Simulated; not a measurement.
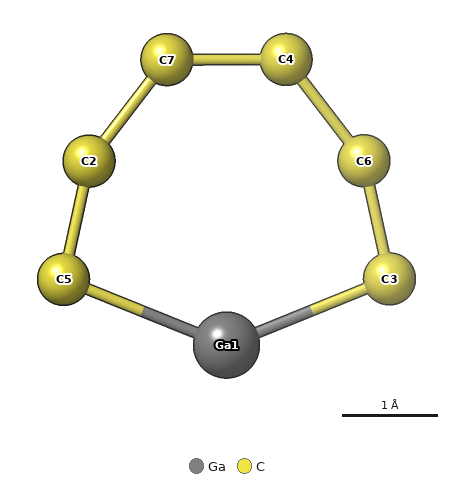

Figure 1. The structure as given in the input (ball-and-stick view, seen on its broad side; atoms are numbered from 1 in the order of the input). Sticks mark near contacts. Bond lengths as drawn: C–C 1.26 to 1.35 Å and C–Ga 1.86 Å.

**What a change does: single-point calculation on C6Ga**

System: C6Ga, charge +1.
Method of run A: RKS PBE0-D4/def2-TZVP.

The geometry comes from this level: r2SCAN-D4/def2-SVP. Text and figures count atoms from 1; the logs count them from 0 in places.

## The input, run A
```yaml
crystal:
  periodic: [false, false, false]
  atoms:
    - {symbol: Ga, position_ang: [0.896665, -1.338443, -0.004394]}
    - {symbol: C, position_ang: [-1.392306, -0.538597, 0.029888]}
    - {symbol: C, position_ang: [1.945327, 0.199764, -0.036855]}
    - {symbol: C, position_ang: [-0.251761, 1.510340, -0.008851]}
    - {symbol: C, position_ang: [-0.924745, -1.723150, 0.031983]}
    - {symbol: C, position_ang: [1.027672, 1.082731, -0.028097]}
    - {symbol: C, position_ang: [-1.300851, 0.807355, 0.016325]}
basis:
  gaussian: {orbitals: def2-TZVP, initial_orbitals: start.molden}
total_charge: 1
hamiltonian: {xc: pbe0, dispersion: d4}
scf: {omitted_lower_state_checks: [starts]}
output: {orbitals: {seedname: orbitals}}
```

Command:
```bash
dft run in.yaml --threads 4 --pin off --events-out ev --progress --plain --max-ram 4787MiB
```

Hardware: 4 threads of Arm Neoverse N1, 23 GiB of memory available, shared host.

## Output (run A)
```
Functional definition: PBE0
  parameter a = 0.25
  parameter kappa = 0.804
  parameter beta = 0.06672455060314922
  exchange = (1 - a)*pbe_x(kappa = kappa, mu = beta*pi^2/3) + a*exact_x
  correlation = pbe_c(beta = beta)
these checks for a lower state are left out or cut short: starts
1493 factors; their error is unknown
mean field evaluation 1: about -58419.6485 eV, gradient 2.5e2 eV
mean field evaluation 2: about -58479.6249 eV, gradient 9.5e1 eV
mean field evaluation 4: about -58555.6593 eV, gradient 4.1e1 eV
mean field evaluation 8: about -58568.8668 eV, gradient 2.0e1 eV
mean field -58570.50360360 eV, -2152.4263069189 hartree, gradient 2.0e-5 eV, S^2 0.000000; 0 other end points of the search recorded, 0 dependent functions left out
reference -58570.50363194 eV, -2152.4263079607 hartree; 33, 33 occupied and 201, 201 virtual orbitals, 1493 factors
Total energy: -58570.72501268 eV, -2152.4344435528 hartree
Checks for a lower state left out: starts
```

The input of run B differs as follows (lines with − go, lines with + come):
```diff
-hamiltonian: {xc: pbe0, dispersion: d4}
+hamiltonian: {xc: r2scan, dispersion: d4}
```

How does run B compare with run A?

The total energies belong to different models, so their difference says nothing on which is more stable or more accurate. The HOMO goes from −13.35 to −12.59 eV. The LUMO goes from −9.22 to −9.91 eV.

## Output (run B)
```
Functional definition: r2SCAN
  parameter k0 = 0.174
  parameter k1 = 0.065
  parameter a1 = 4.9479
  exchange = r2scan_x(k0 = k0, k1 = k1, a1 = a1)
  correlation = r2scan_c
these checks for a lower state are left out or cut short: starts
1448 factors; their error is unknown
mean field evaluation 1: about -58581.3791 eV, gradient 6.9e0 eV
mean field evaluation 2: about -58581.4468 eV, gradient 1.1e-1 eV
mean field evaluation 4: about -58581.4258 eV, gradient 9.7e-4 eV
mean field -58581.42581964 eV, -2152.8276909551 hartree, gradient 2.3e-5 eV, S^2 0.000000; 0 other end points of the search recorded, 0 dependent functions left out
reference -58581.42583149 eV, -2152.8276913908 hartree; 33, 33 occupied and 201, 201 virtual orbitals, 1448 factors
Total energy: -58581.48336107 eV, -2152.8298055636 hartree
Checks for a lower state left out: starts
```

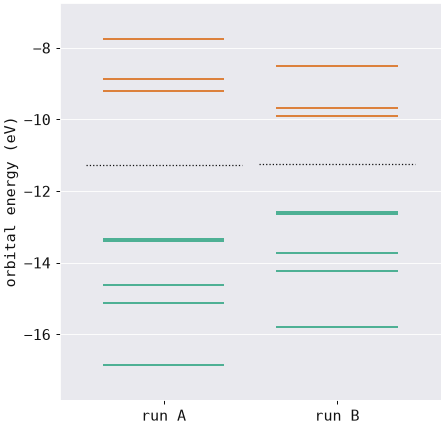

Figure 2. The five highest filled and three lowest empty orbital energies of the two runs; the dotted lines part filled from empty levels. The HOMO–LUMO gap is 4.13 eV in run A and 2.68 eV in run B.

## The two runs side by side

```tsv
quantity	run A	run B
outcome	converged	converged
total energy (hartree)	−2152.434444	−2152.829806
HOMO (eV)	−13.35	−12.59
LUMO (eV)	−9.22	−9.91
basis functions	234	234
wall time (shared host)	9 s	8 s
```
